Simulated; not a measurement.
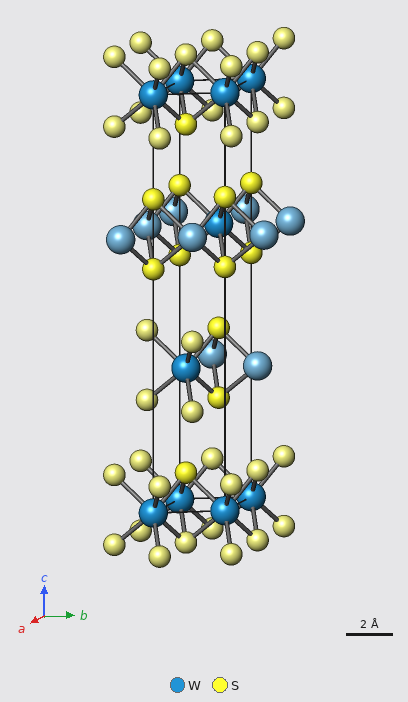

The input geometry (ball-and-stick view of the cell 3 times as large as that of the calculation, set on its symmetry axes, seen slightly off an axis; neighbours outside the cell are drawn fainter). Near neighbours in the crystal (not all of them lie inside the picture): W has 6 S at 2.41 Å; S has 3 W at 2.41 Å.

## Single-point calculation of WS$_{2}$

System: WS$_{2}$ (R3m, 3 atoms in the cell).
Method: DFT, PBE, dispersion d2, plane waves, PAW.

The structure was built on a prototype by a generator. The geometry comes from this level: r2scan-rvv10.

The input
```yaml
crystal:
  lattice:
    - [1.5858867014, 0.915612114, 6.2374687378]
    - [-1.5858867014, 0.915612114, 6.2374687378]
    - [0.0, -1.8312242279, 6.2374687378]
  atoms:
    - { symbol: W, position: [-1.15694e-05, -1.15694e-05, -1.15694e-05] }
    - { symbol: S, position: [0.4167981809, 0.4167981809, 0.4167981809] }
    - { symbol: S, position: [0.2498800553, 0.2498800553, 0.2498800553] }
kpoints:
  mp_grid: { grid: [6, 6, 6] }
hamiltonian:
  xc: pbe
  dispersion: d2
scf:
  occupations: { method: fixed }
  n_extra_bands: 4
output:
  forces: true
  stress: true
  eigenvalues: true
```

Machine: 4 CPU threads, shared host.

Launch command:
```bash
dft run input.yaml --threads 4 --pin off --max-ram 3686MiB --backend cpu --events-out ev --progress --plain --runs-dir out
```

The program's output
```
Error: YAML parse error: error: line 14 column 15: hamiltonian.dispersion: `d2` is not `none`, `rvv10`, `d3bj`, `d3bjatm`, `d4` or a map `{method: …, s8: …, a1: …, a2_bohr: …}` (numbers without units, a2 in bohr) or `{method: …, functional: …}`
  --> <input>:14:15
   |
12 | hamiltonian:
13 |   xc: pbe
14 |   dispersion: d2
   |               ^ hamiltonian.dispersion: `d2` is not `none`, `rvv10`, `d3bj`, `d3bjatm`, `d4` or a map `{method: …, s8: …, a1: …, a2_bohr: …}` (numbers without units, a2 in bohr) or `{method: …, functional: …}`
15 | scf:
16 |   occupations: { method: fixed }
   |
```

What the run reported

| quantity | value |
| --- | --- |
| outcome | refused by the program |
| space group (tolerance 0.01 Å) | R3m (160) |

What went wrong

Some settings of this run were drawn to be unusual or wrong. The program refused the input: “YAML parse error: error: line 14 column 15: hamiltonian.dispersion: `d2` is not `none`, `rvv10`, `d3bj`, `d3bjatm`, `d4` or a map `{method: …, s8: …, a1: …, a2_bohr: …}` (numbers without units, a2 in bohr) or `{method: …, functional: …}` --> <input>:14:15 | 12 | hamiltonian: 13 | xc: pbe 14 | dispersion: d2 | ^ …”

Time and hardware: the run behind this (3 atoms in its input) lasted 0.05 s of wall time on 4 threads (processor not recorded). The program was a development build.
